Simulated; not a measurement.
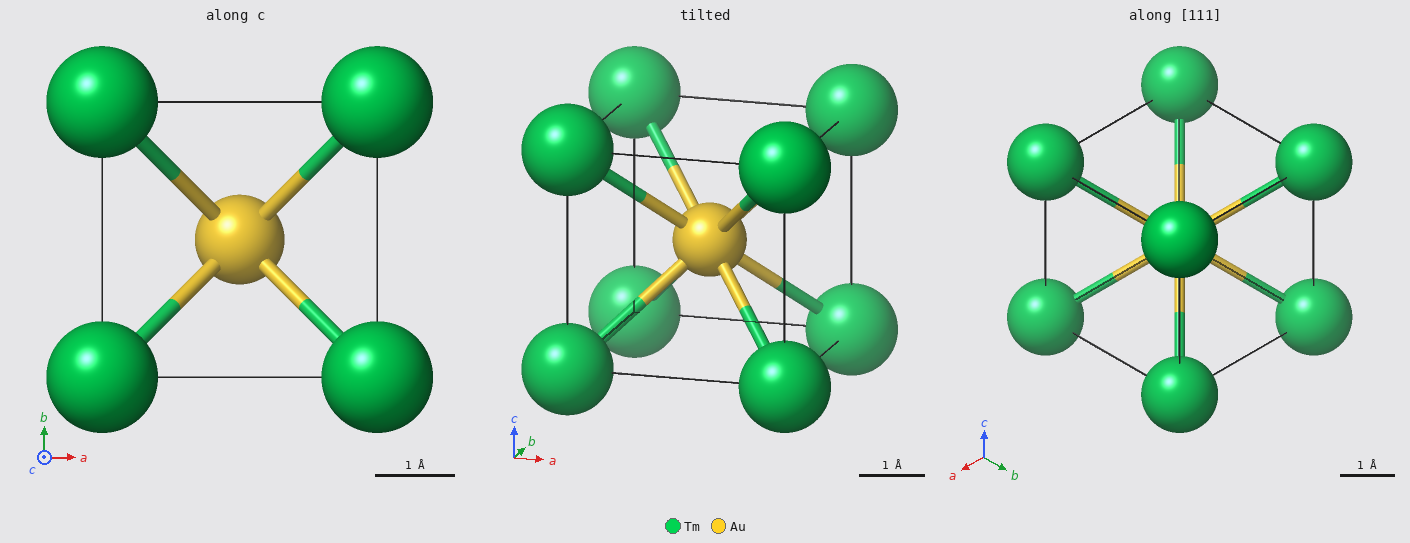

A ball-and-stick rendering, viewed along the c axis, slightly off an axis and along [111]. The edges of the conventional unit cell are marked.

The lattice constants are a = 3.52 Å, b = 3.52 Å, c = 3.52 Å, α = 90.00°, β = 90.00°, γ = 90.00°.

The bonds drawn are Au–Tm up to 3.41 Å (cut-off distances).

What is the chemical formula?

Answer. TmAu. The cell holds 1 Tm, 1 Au, counting shared atoms by their share.

Name the space group.

Answer. Pm-3m (No. 221), with Tm on 1a and Au on 1b.

Name the structure type.

Answer. Caesium chloride (CsCl, B2) type.

Its origin is a structure type known for this compound. Earlier steps of the study, as a rule a relaxation of our own, may have changed the cell and positions, so they can lie some per cent off the listed ones. It went into a calculation with the program.

At this level of theory the run's own cell isn't at rest (compressed, at 9 GPa), so its distances can differ from those at equilibrium, the more so the softer the solid.

Cost: the run behind this (2 atoms in its input, 2 SCF iterations) took 2.2 min on 4 threads of Arm Neoverse V1, with a peak memory of 0.93 GiB. The host was shared, and the program was a development build.
